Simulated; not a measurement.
## Geometry relaxation, with input and output: BPH4Cl2 (part 1 of 2)

- system: BPH4Cl2
- method: RKS PBE-D4/def2-SVPD

The input holds or restrains some coordinates. It belongs to a series of runs on one base structure; here: pulled along the bonds that form and break, towards end B. Figures and captions count atoms from 1; the log counts them from 0 in places.

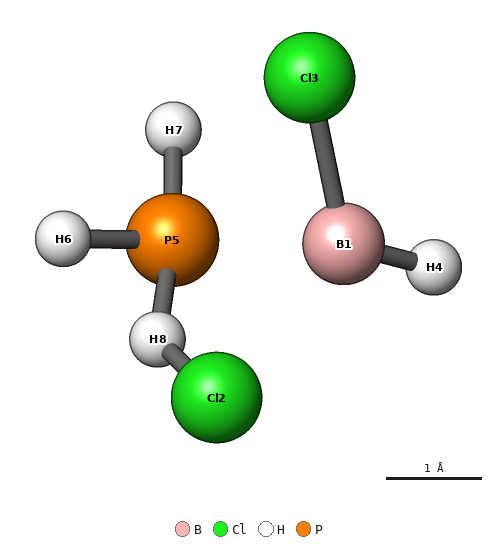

Figure 1. The input geometry (ball-and-stick view, seen at a tilt; atoms are numbered from 1 in the order of the input). Bond lengths as drawn: B–Cl 1.86 Å, B–H 1.19 Å, Cl–H 1.34 Å and H–P 1.40 to 1.42 Å.

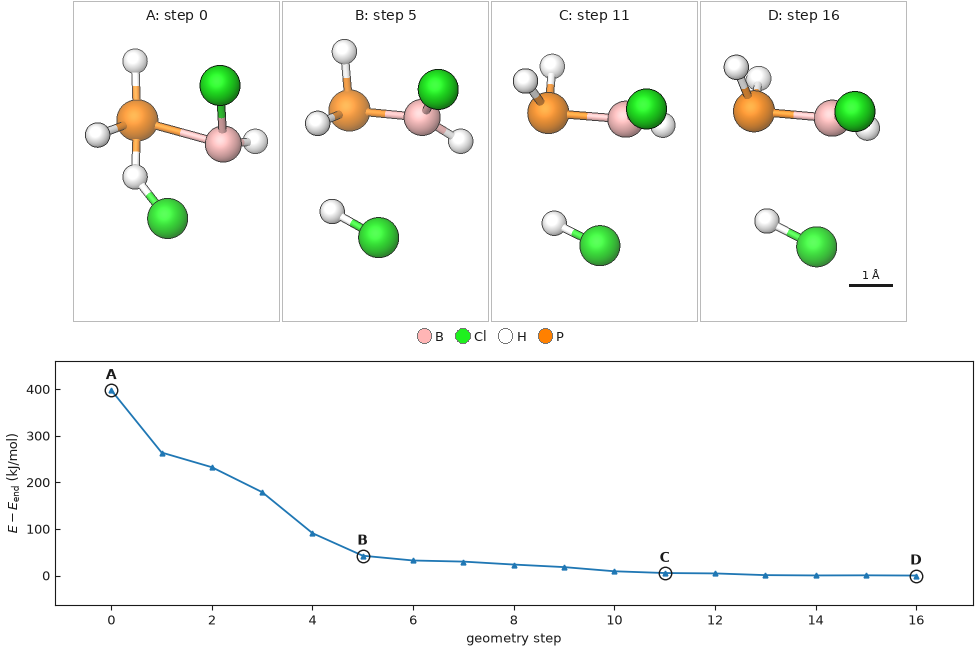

Figure 2. Frames of the restrained relaxation (ball-and-stick view, seen on its broad side) above the curves, on which the letters mark them (the first geometry is step 0 here and step 1 in the log).

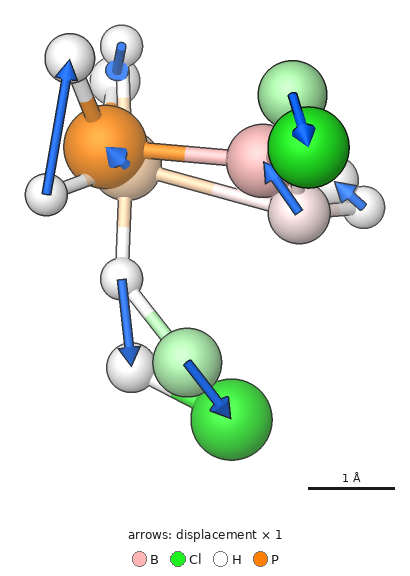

Figure 3. Start (faint) and end (solid) with the displacements as blue arrows, at true length (ball-and-stick view, seen on its broad side). The two geometries are laid on each other by the best rigid fit. H6 moves most after the best rigid fit: 1.63 Å. Largest moves by element: H 1.63 Å, Cl 0.89 Å, B 0.74 Å, P 0.41 Å. Among the contacts that change: P5–H8 1.397 → 2.618 Å, B1–P5 2.210 → 1.911 Å, B1–Cl3 1.860 → 1.762 Å, B1–H4 1.190 → 1.207 Å. Bonds break: P5–H8 (1.40 → 2.62 Å). Among the angles that change: Cl3–B1–P5 88.5° → 120.5°, H4–B1–P5 110.0° → 121.2°, H6–P5–H7 109.4° → 98.6°. After 16 geometry steps the energy has fallen by 397.8 kJ/mol. Largest force component: 4.9 eV/Å at the start, 0.74 eV/Å at the end. (Atoms are counted from 1 in the order of the input.)

These pictures come from the run below.

### The input
```yaml
crystal:
  periodic: [false, false, false]
  atoms:
    - { symbol: B, position_ang: [0.0, 0.0, 0.0] }
    - { symbol: Cl, position_ang: [0.0, 0.0, 2.21] }
    - { symbol: Cl, position_ang: [1.6108, 0.0, -0.93] }
    - { symbol: H, position_ang: [-1.0305, 0.0, -0.595] }
    - { symbol: P, position_ang: [0.4713, 2.0436, 0.6969] }
    - { symbol: H, position_ang: [1.5351, 1.9906, 1.636] }
    - { symbol: H, position_ang: [0.8576, 2.8446, -0.4102] }
    - { symbol: H, position_ang: [0.2896, 1.2554, 1.8353] }
basis:
  gaussian: { orbitals: def2-SVPD }
hamiltonian:
  xc: pbe
  dispersion: d4
relax:
  f_tol: 0.15
  max_steps: 25
  restrain:
    - { distance: [0, 4], at: 1.91, k: 30.0 }
    - { distance: [7, 1], at: 1.37, k: 30.0 }
    - { distance: [0, 1], at: 3.06, k: 30.0 }
    - { distance: [7, 4], at: 2.62, k: 30.0 }
```

Run as:
```bash
dft run input.yaml --threads 4 --pin off --max-ram 5120MiB --backend cpu --events-out ev --progress --plain --runs-dir out
```

### What the program printed
```
The last accepted step is kept in [file] (removed where the run ends without a failure and the disk answers)
Engine: dft, x86_64-unknown-linux-gnu
Functional definition: PBE
  parameter kappa = 0.804
  parameter beta = 0.06672455060314922
  exchange = pbe_x(kappa = kappa, mu = beta*pi^2/3)
  correlation = pbe_c(beta = beta)
1200 factors; their error is unknown
mean field evaluation 1: about -35043.7859 eV, gradient 2.2e1 eV
mean field evaluation 2: about -35042.0157 eV, gradient 3.3e1 eV
mean field evaluation 4: about -35045.4920 eV, gradient 2.8e0 eV
mean field evaluation 8: about -35045.5195 eV, gradient 1.0e-1 eV
mean field evaluation 16: about -35045.4844 eV, gradient 2.2e-4 eV
mean field -35045.48443215 eV, -1287.8977981988 hartree, gradient 5.2e-5 eV, S^2 0.000000; 0 other end points of the search recorded, 0 dependent functions left out
the calculation of the forces begins
reference -35045.48448237 eV, -1287.8978000445 hartree; 29, 29 occupied and 101, 101 virtual orbitals, 1200 factors
relax step   1: F+E_penalty+E_count = -35045.72383417 eV  Δ(F+E_penalty+E_count) = +0.000e0 eV  max|allowed force component| = 4.930e0 eV/Å  E_restraint = 34.65352558 eV  max|allowed force component, restraints' pulls added| = 3.714e1 eV/Å  Δτ_max = 0.0000 Å  (28 SCF iters, accepted)
  distance B 0 - P 4 = 2.2100 Å
  distance H 7 - Cl 1 = 1.3418 Å
  distance B 0 - Cl 1 = 2.2100 Å
  distance H 7 - P 4 = 1.3965 Å
these checks for a lower state are left out or cut short: starts, cluster_reference, orbital_swaps, neighbouring_geometries, increment
1200 factors; their error is unknown
mean field -35046.88053564 eV, -1287.9491040558 hartree, gradient 7.1e-6 eV, S^2 0.000000; 0 other end points of the search recorded, 0 dependent functions left out
[... from here on the field's lines of each further geometry are left out, up to the last ...]
relax step   2: F+E_penalty+E_count = -35047.11043116 eV  Δ(F+E_penalty+E_count) = -1.387e0 eV  max|allowed force component| = 3.805e0 eV/Å  E_restraint = 16.97728034 eV  max|allowed force component, restraints' pulls added| = 2.285e1 eV/Å  Δτ_max = 0.1946 Å  (35 SCF iters, accepted)
relax step   3: F+E_penalty+E_count = -35047.43758147 eV  Δ(F+E_penalty+E_count) = -3.272e-1 eV  max|allowed force component| = 6.115e0 eV/Å  E_restraint = 6.62090588 eV  max|allowed force component, restraints' pulls added| = 1.463e1 eV/Å  Δτ_max = 0.1947 Å  (35 SCF iters, accepted)
relax step   4: F+E_penalty+E_count = -35047.99222760 eV  Δ(F+E_penalty+E_count) = -5.546e-1 eV  max|allowed force component| = 5.840e0 eV/Å  E_restraint = 1.73227273 eV  max|allowed force component, restraints' pulls added| = 7.948e0 eV/Å  Δτ_max = 0.1948 Å  (34 SCF iters, accepted)
relax step   5: F+E_penalty+E_count = -35048.90430961 eV  Δ(F+E_penalty+E_count) = -9.121e-1 eV  max|allowed force component| = 3.517e0 eV/Å  E_restraint = 0.14854656 eV  max|allowed force component, restraints' pulls added| = 2.477e0 eV/Å  Δτ_max = 0.1948 Å  (35 SCF iters, accepted)
relax step   6: F+E_penalty+E_count = -35049.40564208 eV  Δ(F+E_penalty+E_count) = -5.013e-1 eV  max|allowed force component| = 1.209e0 eV/Å  E_restraint = 0.04113482 eV  max|allowed force component, restraints' pulls added| = 1.354e0 eV/Å  Δτ_max = 0.1948 Å  (33 SCF iters, accepted)
relax step   7: F+E_penalty+E_count = -35049.51182949 eV  Δ(F+E_penalty+E_count) = -1.062e-1 eV  max|allowed force component| = 9.206e-1 eV/Å  E_restraint = 0.01968740 eV  max|allowed force component, restraints' pulls added| = 1.089e-1 eV/Å  Δτ_max = 0.1997 Å  (32 SCF iters, accepted)
relax step   8: F+E_penalty+E_count = -35049.53636798 eV  Δ(F+E_penalty+E_count) = -2.454e-2 eV  max|allowed force component| = 1.411e0 eV/Å  E_restraint = 0.01069089 eV  max|allowed force component, restraints' pulls added| = 1.122e0 eV/Å  Δτ_max = 0.1903 Å  (32 SCF iters, accepted)
relax step   9: F+E_penalty+E_count = -35049.60193071 eV  Δ(F+E_penalty+E_count) = -6.556e-2 eV  max|allowed force component| = 1.073e0 eV/Å  E_restraint = 0.01280568 eV  max|allowed force component, restraints' pulls added| = 6.603e-1 eV/Å  Δτ_max = 0.1980 Å  (33 SCF iters, accepted)
relax step  10: F+E_penalty+E_count = -35049.65865995 eV  Δ(F+E_penalty+E_count) = -5.673e-2 eV  max|allowed force component| = 8.522e-1 eV/Å  E_restraint = 0.01795314 eV  max|allowed force component, restraints' pulls added| = 8.522e-1 eV/Å  Δτ_max = 0.1957 Å  (32 SCF iters, accepted)
relax step  11: F+E_penalty+E_count = -35049.75141301 eV  Δ(F+E_penalty+E_count) = -9.275e-2 eV  max|allowed force component| = 8.432e-1 eV/Å  E_restraint = 0.01417117 eV  max|allowed force component, restraints' pulls added| = 4.916e-1 eV/Å  Δτ_max = 0.2000 Å  (33 SCF iters, accepted)
relax step  12: F+E_penalty+E_count = -35049.79044858 eV  Δ(F+E_penalty+E_count) = -3.904e-2 eV  max|allowed force component| = 8.112e-1 eV/Å  E_restraint = 0.01272577 eV  max|allowed force component, restraints' pulls added| = 2.657e-1 eV/Å  Δτ_max = 0.2000 Å  (33 SCF iters, accepted)
relax step  13: F+E_penalty+E_count = -35049.79925843 eV  Δ(F+E_penalty+E_count) = -8.810e-3 eV  max|allowed force component| = 1.055e0 eV/Å  E_restraint = 0.00681865 eV  max|allowed force component, restraints' pulls added| = 6.307e-1 eV/Å  Δτ_max = 0.1952 Å  (33 SCF iters, accepted)
relax step  14: F+E_penalty+E_count = -35049.83704487 eV  Δ(F+E_penalty+E_count) = -3.779e-2 eV  max|allowed force component| = 7.243e-1 eV/Å  E_restraint = 0.01265225 eV  max|allowed force component, restraints' pulls added| = 2.207e-1 eV/Å  Δτ_max = 0.1999 Å  (34 SCF iters, accepted)
relax step  15: F+E_penalty+E_count = -35049.84418821 eV  Δ(F+E_penalty+E_count) = -7.143e-3 eV  max|allowed force component| = 7.045e-1 eV/Å  E_restraint = 0.01290048 eV  max|allowed force component, restraints' pulls added| = 1.592e-1 eV/Å  Δτ_max = 0.0878 Å  (28 SCF iters, accepted)
relax step  16: F+E_penalty+E_count = -35049.84144680 eV  Δ(F+E_penalty+E_count) = +2.741e-3 eV  max|allowed force component| = 8.593e-1 eV/Å  E_restraint = 0.00892425 eV  max|allowed force component, restraints' pulls added| = 2.267e-1 eV/Å  Δτ_max = 0.0997 Å  (29 SCF iters, accepted)
the calculation of the forces begins
reference -35049.64518218 eV, -1288.0507029423 hartree; 29, 29 occupied and 101, 101 virtual orbitals, 1200 factors
relax step  17: F+E_penalty+E_count = -35049.84682926 eV  Δ(F+E_penalty+E_count) = -5.382e-3 eV  max|allowed force component| = 7.433e-1 eV/Å  E_restraint = 0.01245567 eV  max|allowed force component, restraints' pulls added| = 1.282e-2 eV/Å  Δτ_max = 0.0392 Å  (29 SCF iters, accepted)
  distance B 0 - P 4 = 1.9112 Å
  distance H 7 - Cl 1 = 1.3417 Å
  distance B 0 - Cl 1 = 3.0648 Å
  distance H 7 - P 4 = 2.6177 Å
1200 factors; their error is unknown
mean field evaluation 160: about -35049.6451 eV, gradient 1.5e-4 eV
mean field -35049.64512862 eV, -1288.0507009740 hartree, gradient 1.4e-5 eV, S^2 0.000000; 1 other end points of the search recorded, 0 dependent functions left out
the calculation of the forces begins
reference -35049.64518218 eV, -1288.0507029423 hartree; 29, 29 occupied and 101, 101 virtual orbitals, 1200 factors
Total energy: -35049.84688282 eV, -1288.0581153042 hartree
Atom 0 at     0.439697     0.527086    -0.211257 Å, force     0.051876     0.022923    -0.148183 eV/Å
Atom 1 at    -0.626038    -0.481314     2.479489 Å, force     0.253966     0.724585     0.220679 eV/Å
Atom 2 at     1.707070    -0.673016    -0.449699 Å, force     0.005138     0.000707     0.004016 eV/Å
Atom 3 at    -0.677369     0.259523    -0.582120 Å, force    -0.006728     0.001005    -0.001270 eV/Å
Atom 4 at     0.826465     2.190828     0.646130 Å, force    -0.007832    -0.014121     0.062308 eV/Å
Atom 5 at     2.129775     2.482493     0.132249 Å, force    -0.003522    -0.002449    -0.003891 eV/Å
Atom 6 at     0.065560     3.070342    -0.188434 Å, force    -0.005854     0.010685    -0.001640 eV/Å
Atom 7 at    -0.131259     0.758258     2.616641 Å, force    -0.287045    -0.743335    -0.132019 eV/Å
Dipole moment:     0.038153     0.373785    -0.081800 e Å
```

### Trajectory as extended XYZ (Å, eV, eV/Å), 17 frames, from step=1 to step=17
```
8
Properties=species:S:1:pos:R:3:forces:R:3 step=1 energy=-35045.72383
B     0.0000    0.0000    0.0000    2.8866   4.1870   0.2832
Cl    0.0000    0.0000    2.2100   -0.8082  -4.9303   1.1423
Cl    1.6108    0.0000   -0.9300   -0.2946  -2.1124  -0.1855
H    -1.0305    0.0000   -0.5950   -0.5615  -0.7593   0.3434
P     0.4713    2.0436    0.6969   -1.5316   2.7664  -4.3847
H     1.5351    1.9906    1.6360    1.5379  -0.0479  -0.9352
H     0.8576    2.8446   -0.4102    0.4565   0.4313   0.1120
H     0.2896    1.2554    1.8353   -1.6851   0.4651   3.6245
```

Timing: the PBE-D4/def2-SVPD relaxation behind this (8 atoms in its input) took 8.7 s (wall time) on 4 threads of AMD EPYC 9R45 (Zen 5), with a peak memory of 0.2 GiB. The host was shared, so the time is rough. The program was a development build.
